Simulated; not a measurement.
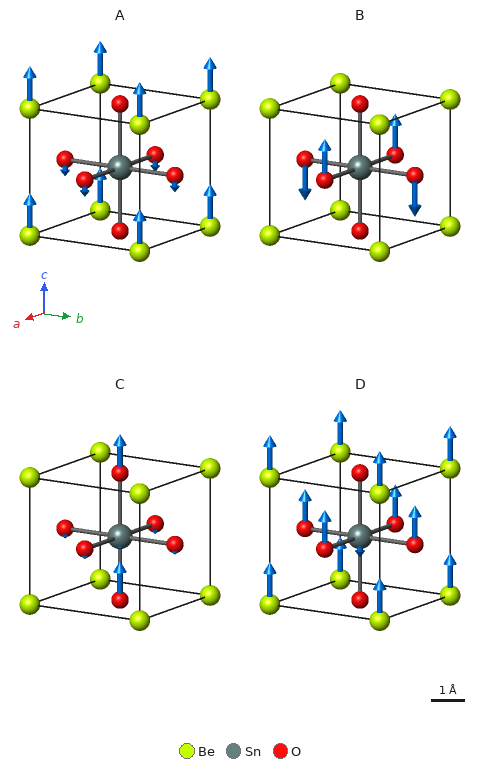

Four optical modes of crystalline BeSnO$_{3}$ (a generated structure) at the zone centre, in no order (one member of each degenerate set). The blue arrows give the relative displacements of the atoms. Style: ball-and-stick. Shown: the cell of the calculation, from a free direction.

These are results of DFT PBEsol, scalar-relativistic, plane waves, PAW, not measurements. Settings: plane-wave cutoff 420 eV; k-point mesh 10 × 10 × 10; occupations fermi dirac; smearing width 0.15 eV; no spin polarisation.

The frequencies depend somewhat on the k-mesh and the smearing.

Question: Order them from the lowest to the highest frequency (imaginary ones first).

Answer: A (457i cm⁻¹), B (301i cm⁻¹), D (232 cm⁻¹), C (815 cm⁻¹). A, T₁u: The Sn atoms hardly move; all motion is along c; it mainly bends the O–Sn bonds; the kinetic energy is shared as Be 77 %, O 23 %. B, T₂u: The Be and Sn atoms stay at rest; all motion is along c; atoms of one kind move against one another, with no net shift of their sublattice; the O–Sn bond lengths don't change to first order, so for these it is a bending, tilting or sliding motion. D, T₁u: All motion is along c; it mainly bends the O–Sn bonds; the kinetic energy is shared as O 57 %, Sn 25 %, Be 18 %. C, T₁u: The Be atoms hardly move; all motion is along c; of the bonds it mainly stretches O–Sn, some lengthening while others shorten; the kinetic energy is shared as O 93 %, Sn 7 %. The crystal is metallic in this run.

Cost: the PBEsol phonon run behind this needed 2.5 min of wall time on one thread (processor not recorded). The program was a development build.
